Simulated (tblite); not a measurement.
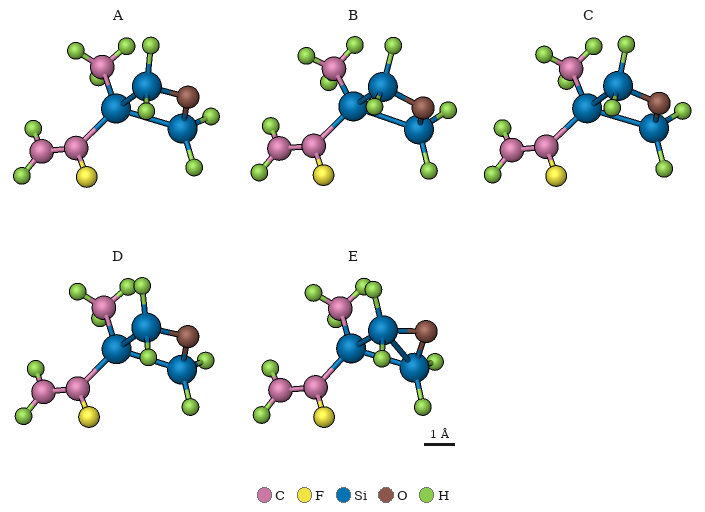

5 geometries from one relaxation of C₃H₉FOSi₃, in shuffled order. Style: ball-and-stick. Shown at a tilt.

Method: GFN2-xTB geometry optimisation, gas phase in tblite 0.8.0. 

Question: Put them in the order of the run, from the start to the converged end.

Answer: E, D, A, C, B. They are steps 0, 7, 16, 29, 74, at +1.076 eV, +0.303 eV, +0.104 eV, +0.032 eV relative to the last. The largest moves after the best rigid fit, 0.69 Å, are those of O and H atoms. By element the largest moves are O 0.69 Å, H 0.68 Å, C 0.24 Å, Si 0.19 Å, F 0.05 Å. Near-neighbour distances that change, for instance: Si–Si 2.495 → 2.832 Å, Si–Si 2.251 → 2.364 Å, C–Si 1.803 → 1.905 Å, C–Si 1.823 → 1.912 Å. Bond angles that change, for instance: Si–O–Si 96.6° → 116.9°, C–Si–C 118.7° → 106.0°, Si–Si–H 113.1° → 120.6°. Among other motions, torsion angles change about O–Si by about 30°, O–Si by about 30°, Si–Si by about 25°. Over 74 geometry steps the energy falls by 1.076 eV. Cost: 1.1 s on 1 thread of Arm Neoverse N1 (shared host).
